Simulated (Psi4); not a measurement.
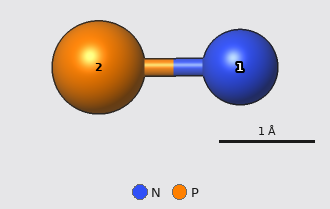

**Figure 1.** The structure as given in the input (ball-and-stick view, seen on its broad side; atoms are numbered from 1 in the order of the input). Bond lengths as drawn: N–P 1.49 Å.

PN: single-point calculation

- system: PN (phosphorous nitride), SMILES N#P
- method: CCSD(T)/6-311+G**, RHF (Psi4 1.11)

**What the program printed**
```
Psi4 1.11 release

   => Loading Basis Set <=

    Name: 6-311+G**
    Role: ORBITAL
    Keyword: BASIS

         ---------------------------------------------------------
                                   SCF
                              RHF Reference
                        1 Threads,   1525 MiB Core
         ---------------------------------------------------------

  ==> Geometry <==

    Molecular point group: c1
    Full point group: C_inf_v

    Geometry (in Angstrom), charge = 0, multiplicity = 1:

       Center              X                  Y                   Z               Mass
    ------------   -----------------  -----------------  -----------------  -----------------
         N            0.000000000000     0.000000000000    -1.026700247492    14.003074004430
         P            0.000000000000     0.000000000000     0.464165752508    30.973761998420

  Running in c1 symmetry.

  Rotational constants: A = ************  B =      0.78649  C =      0.78649 [cm^-1]
  Rotational constants: A = ************  B =  23578.24836  C =  23578.24836 [MHz]
  Nuclear repulsion =   37.269350243650337

  Charge       = 0
  Multiplicity = 1
  Electrons    = 22
  Nalpha       = 11
  Nbeta        = 11

  ==> Algorithm <==

  SCF Algorithm Type is PK.
  DIIS enabled.
  MOM disabled.
  Fractional occupation disabled.
  Guess Type is CORE.
  Energy threshold   = 1.00e-08
  Density threshold  = 1.00e-08
  Integral threshold = 1.00e-12

  ==> Primary Basis <==

  Basis Set: 6-311+G**
    Blend: 6-311+G**
    Number of shells: 24
    Number of basis functions: 52
    Number of Cartesian functions: 54
    Spherical Harmonics?: true
    Max angular momentum: 2

  ==> Integral Setup <==

  Using in-core PK algorithm.
   Calculation information:
      Number of atoms:                   2
      Number of AO shells:              24
      Number of primitives:             44
      Number of atomic orbitals:        54
      Number of basis functions:        52

      Integral cutoff                 1.00e-12
      Number of threads:                 1

  Performing in-core PK
  Using 1900262 doubles for integral storage.
  We computed 44939 shell quartets total.
  Whereas there are 45150 unique shell quartets.

  ==> DiskJK: Disk-Based J/K Matrices <==

    J tasked:                  Yes
    K tasked:                  Yes
    wK tasked:                  No
    Memory [MiB]:             1144
    Schwarz Cutoff:          1E-12

  Minimum eigenvalue in the overlap matrix is 4.7450395976E-03.
  Reciprocal condition number of the overlap matrix is 1.0231005511E-03.
    Using symmetric orthogonalization.

  ==> Pre-Iterations <==

  SCF Guess: Core (One-Electron) Hamiltonian.

   -------------------------------------------------------
    Irrep   Nso     Nmo     Nalpha   Nbeta   Ndocc  Nsocc
   -------------------------------------------------------
     A         52      52      11      11      11       0
   -------------------------------------------------------
    Total      52      52      11      11      11       0
   -------------------------------------------------------

  ==> Iterations <==

                        Total Energy        Delta E     RMS |[F,P]|

   @RHF iter   1:  -328.45708934963136   -3.28457e+02   4.99984e-01 ADIIS
   @RHF iter   2:  -312.78565944859650    1.56714e+01   1.90826e-01 ADIIS
   @RHF iter   3:  -393.22311808003286   -8.04375e+01   3.85164e-02 DIIS/ADIIS
   @RHF iter   4:  -393.21942272405289    3.69536e-03   3.86114e-02 DIIS/ADIIS
   @RHF iter   5:  -395.11639796185301   -1.89698e+00   5.75015e-03 DIIS/ADIIS
   @RHF iter   6:  -395.15559376244204   -3.91958e-02   1.30299e-03 DIIS/ADIIS
   @RHF iter   7:  -395.15875177099281   -3.15801e-03   2.83380e-04 DIIS/ADIIS
   @RHF iter   8:  -395.15890999847727   -1.58227e-04   8.68171e-05 DIIS
   @RHF iter   9:  -395.15892700489161   -1.70064e-05   1.71867e-05 DIIS
   @RHF iter  10:  -395.15892804489636   -1.04000e-06   9.69833e-06 DIIS
   @RHF iter  11:  -395.15892827235808   -2.27462e-07   1.85401e-06 DIIS
   @RHF iter  12:  -395.15892828073845   -8.38037e-09   2.05871e-07 DIIS
   @RHF iter  13:  -395.15892828087971   -1.41256e-10   3.82604e-08 DIIS
   @RHF iter  14:  -395.15892828088414   -4.43379e-12   6.41915e-09 DIIS
  Energy and wave function converged.

  ==> Post-Iterations <==

    Orbital Energies [Eh]
    ---------------------

    Doubly Occupied:

       1A    -79.998283     2A    -15.619172     3A     -7.544765
       4A     -5.437247     5A     -5.435886     6A     -5.435886
       7A     -1.146199     8A     -0.666977     9A     -0.487951
      10A     -0.445805    11A     -0.445805

    Virtual:

      12A      0.031604    13A      0.031604    14A      0.054155
      15A      0.073229    16A      0.091553    17A      0.091553
      18A      0.200445    19A      0.238110    20A      0.244205
      21A      0.244205    22A      0.290285    23A      0.398542
      24A      0.398542    25A      0.517377    26A      0.832466
      27A      0.876251    28A      0.876251    29A      0.918024
      30A      0.940535    31A      0.940535    32A      1.057961
      33A      1.057961    34A      1.334502    35A      1.467486
      36A      1.797949    37A      1.797949    38A      1.822548
      39A      2.283552    40A      2.283552    41A      2.522585
      42A      2.522585    43A      3.047637    44A      4.262039
      45A      4.262039    46A      4.589443    47A      7.548127
      48A     14.751469    49A     14.751469    50A     15.014186
      51A     36.676584    52A    166.186145

    Final Occupation by Irrep:
              A
    DOCC [    11 ]
    NA   [    11 ]
    NB   [    11 ]

  @RHF Final Energy:  -395.15892828088414

   => Energetics <=

    Nuclear Repulsion Energy =             37.2693502436503366
    One-Electron Energy =                -619.5286040999512807
    Two-Electron Energy =                 187.1003255754167753
    Total Energy =                       -395.1589282808841403

Computation Completed

Properties will be evaluated at   0.000000,   0.000000,   0.000000 [a0]

Properties computed using the SCF density matrix

 Multipole Moments:

 ------------------------------------------------------------------------------------
     Multipole            Electronic (a.u.)      Nuclear  (a.u.)        Total (a.u.)
 ------------------------------------------------------------------------------------

 L = 1.  Multiply by 2.5417464519 to convert [e a0] to [Debye]
 Dipole X            :          0.0000000            0.0000000            0.0000000
 Dipole Y            :          0.0000000            0.0000000            0.0000000
 Dipole Z            :          1.6970570           -0.4240837            1.2729732
 Magnitude           :                                                    1.2729732

 ------------------------------------------------------------------------------------

	total time  =          1 seconds =       0.02 minutes
 MINTS: Wrapper to libmints.

   Calculation information:
      Number of threads:                 1
      Number of atoms:                   2
      Number of AO shells:              24
      Number of SO shells:              24
      Number of primitives:             44
      Number of atomic orbitals:        54
      Number of basis functions:        52

      Number of irreps:                  1
      Integral cutoff                 1.00e-12
      Number of functions per irrep: [  52 ]

 OEINTS: Overlap, kinetic, potential, dipole, and quadrupole integrals
         stored in file 35.

      Computing two-electron integrals...done
      Computed 228566 non-zero two-electron integrals.
        Stored in file 33.

	Wfn Parameters:
	--------------------
	Wavefunction         = CCSD_T
	Number of irreps     = 1
	Number of MOs        = 52
	Number of active MOs = 46
	AO-Basis             = NONE
	Semicanonical        = false
	Reference            = RHF
	Print Level          = 1

	IRREP	# MOs	# FZDC	# DOCC	# SOCC	# VIRT	# FZVR
	-----	-----	------	------	------	------	------
	 A	   52	    6	    5	    0	    41	    0
	Transforming integrals...
	IWL integrals will be deleted.
	(OO|OO)...
	Presorting SO-basis two-electron integrals.
	Sorting File: SO Ints (nn|nn) nbuckets = 1
	Constructing frozen core operators
	Starting first half-transformation.
	Sorting half-transformed integrals.
	First half integral transformation complete.
	Starting second half-transformation.
	Two-electron integral transformation complete.
	(OO|OV)...
	Starting second half-transformation.
	Two-electron integral transformation complete.
	(OO|VV)...
	Starting second half-transformation.
	Two-electron integral transformation complete.
	(OV|OO)...
	Starting first half-transformation.
	Sorting half-transformed integrals.
	First half integral transformation complete.
	Starting second half-transformation.
	Two-electron integral transformation complete.
	(OV|OV)...
	Starting second half-transformation.
	Two-electron integral transformation complete.
	(OV|VV)...
	Starting second half-transformation.
	Two-electron integral transformation complete.
	(VV|OO)...
	Starting first half-transformation.
	Sorting half-transformed integrals.
	First half integral transformation complete.
	Starting second half-transformation.
	Two-electron integral transformation complete.
	(VV|OV)...
	Starting second half-transformation.
	Two-electron integral transformation complete.
	(VV|VV)...
	Starting second half-transformation.
	Two-electron integral transformation complete.
	Frozen core energy     =   -407.48338266777733

	Size of irrep 0 of <ab|cd> integrals:      2.826 (MW) /     22.606 (MB)
	Total:                                     2.826 (MW) /     22.606 (MB)

	Size of irrep 0 of <ia|bc> integrals:      0.345 (MW) /      2.757 (MB)
	Total:                                     0.345 (MW) /      2.757 (MB)

	Size of irrep 0 of tijab amplitudes:       0.042 (MW) /      0.336 (MB)
	Total:                                     0.042 (MW) /      0.336 (MB)

	Nuclear Rep. energy          =     37.26935024365034
	SCF energy                   =   -395.15892828088414
	One-electron energy          =    -43.50431780002151
	Two-electron energy          =     18.55942194326512
	Reference energy             =   -395.15892828088340

	total time  =          1 seconds =       0.02 minutes
            **************************
            *                        *
            *        CCENERGY        *
            *                        *
            **************************

    Nuclear Rep. energy (wfn)     =   37.269350243650337
    SCF energy          (wfn)     = -395.158928280884140
    Reference energy    (file100) = -395.158928280883401

    Input parameters:
    -----------------
    Wave function   =     CCSD_T
    Reference wfn   =     RHF
    Brueckner       =     No
    Memory (Mbytes) =     1600.0
    Maxiter         =     50
    R_Convergence   =     1.0e-07
    E_Convergence   =     1.0e-06
    Restart         =     Yes
    DIIS            =     Yes
    AO Basis        =     NONE
    ABCD            =     NEW
    Cache Level     =     2
    Cache Type      =     LOW
    Print Level     =     1
    Num. of threads =     1
    # Amps to Print =     10
    Print MP2 Amps? =     No
    Analyze T2 Amps =     No
    Print Pair Ener =     No
    Local CC        =     No
    SCS-MP2         =     False
    SCSN-MP2        =     False
    SCS-CCSD        =     False

MP2 correlation energy -0.3035270727552191
                Solving CC Amplitude Equations
                ------------------------------
  Iter             Energy              RMS        T1Diag      D1Diag    New D1Diag    D2Diag
  ----     ---------------------    ---------   ----------  ----------  ----------   --------
     0        -0.303527072755219    0.000e+00    0.000000    0.000000    0.000000    0.186917
     1        -0.281444179627873    8.780e-02    0.018078    0.034846    0.034846    0.170237
     2        -0.297541380185125    4.060e-02    0.017031    0.032664    0.032664    0.187321
     3        -0.301711463006990    1.459e-02    0.019901    0.037536    0.037536    0.198155
     4        -0.302102063091418    5.021e-03    0.020083    0.037964    0.037964    0.201092
     5        -0.302439498070260    2.110e-03    0.020198    0.038090    0.038090    0.202766
     6        -0.302430727269407    4.316e-04    0.020169    0.038053    0.038053    0.202916
     7        -0.302438024804486    1.371e-04    0.020156    0.038044    0.038044    0.202946
     8        -0.302444249320743    4.142e-05    0.020153    0.038043    0.038043    0.202967
     9        -0.302443305239526    1.185e-05    0.020152    0.038044    0.038044    0.202967
    10        -0.302442793607113    3.734e-06    0.020151    0.038044    0.038044    0.202967
    11        -0.302443044725054    1.584e-06    0.020151    0.038044    0.038044    0.202968
    12        -0.302442954094493    6.487e-07    0.020151    0.038044    0.038044    0.202967
    13        -0.302442961331619    2.008e-07    0.020151    0.038044    0.038044    0.202967
    14        -0.302442960854318    6.695e-08    0.020151    0.038044    0.038044    0.202967

    Iterations converged.

    Largest TIA Amplitudes:
              3  18         0.0219712762
              4  19        -0.0219712762
              3  20         0.0174130490
              4  21         0.0174130490
              1   6         0.0149043833
              3   8         0.0140930147
              4   9        -0.0140930147
              1   7         0.0129138070
              3   4        -0.0127150265
              4   5        -0.0127150265

    Largest TIjAb Amplitudes:
      3   3   1   1        -0.0907298681
      4   4   0   0        -0.0907298681
      3   4   1   0         0.0536808453
      4   3   0   1         0.0536808453
      3   3   1   4        -0.0433418707
      3   3   4   1        -0.0433418707
      4   4   0   5         0.0433418707
      4   4   5   0         0.0433418707
      3   3   1   8        -0.0361829655
      3   3   8   1        -0.0361829655

    SCF energy       (wfn)                    = -395.158928280884140
    Reference energy (file100)                = -395.158928280883401

    Opposite-spin MP2 correlation energy      =   -0.222800419762578
    Same-spin MP2 correlation energy          =   -0.080726652992642
    Singles MP2 correlation energy            =   -0.000000000000000
    MP2 correlation energy                    =   -0.303527072755219
      * MP2 total energy                      = -395.462455353638632

    Opposite-spin CCSD correlation energy     =   -0.240049770668288
    Same-spin CCSD correlation energy         =   -0.062393190186031
    Singles CCSD correlation energy           =    0.000000000000000
    CCSD correlation energy                   =   -0.302442960854318
      * CCSD total energy                     = -395.461371241737709

            **************************
            *                        *
            *        CCTRIPLES       *
            *                        *
            **************************

    Wave function   =    CCSD_T
    Reference wfn   =      RHF

    Nuclear Rep. energy (wfn)                =   37.269350243650337
    SCF energy          (wfn)                = -395.158928280884140
    Reference energy    (file100)            = -395.158928280883401
    CCSD energy         (file100)            =   -0.302442960854318
    Total CCSD energy   (file100)            = -395.461371241737709

    Number of ijk index combinations:               35
    Approx. words needed per explicit thread:          275684
    Number of threads for explicit ijk threading:    1

    MKL num_threads set to 1 for explicit threading.

    (T) energy                                =   -0.017558792587463
      * CCSD(T) total energy                  = -395.478930034325174

    Psi4 run time: 0:00:03.78
```

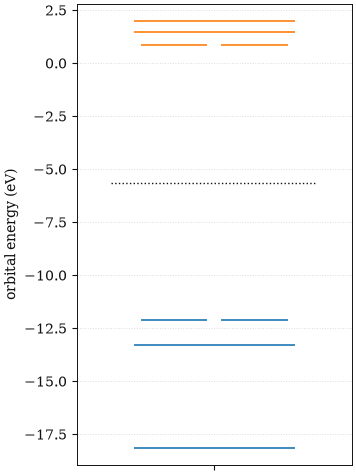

**Figure 2.** Orbital energies near the frontier (SCF reference); the dotted line parts filled from empty levels, and levels within 0.02 eV of each other stand side by side. Highest filled −12.13 eV, lowest empty 0.86 eV, 12.99 eV apart.

This output came from the following input.

**Input (input.inp)**
```
memory 1600 mb

molecule {
  N      0.000000     0.000000     0.000000
  P      0.000000     0.000000     1.490866
  symmetry c1
}

set basis 6-311+G**
set reference rhf
set scf_type pk
set num_frozen_docc 6
set guess core

e_tot = energy('ccsd(t)')
```

Launch command:
```bash
psi4 -n 1 input.inp input.out
```

**Key numbers**

```csv
quantity,value
outcome,converged
total energy,−395.478930 hartree
SCF energy,−395.158928 hartree
MP2 energy,−395.462455 hartree
CCSD energy,−395.461371 hartree
correlation energy,−0.320002 hartree
(T) correction,−0.017559 hartree
basis functions,52
T1 diagnostic,0.020
HOMO of the SCF reference,−12.13 eV
LUMO of the SCF reference,0.86 eV
hardware,"1 thread of Intel Xeon (Sapphire Rapids), 16 GiB of memory available, shared host"
wall time,4.8 s
peak memory,0.23 GiB
```

**Notes**

The record of the run, not the program, notes: large T1.
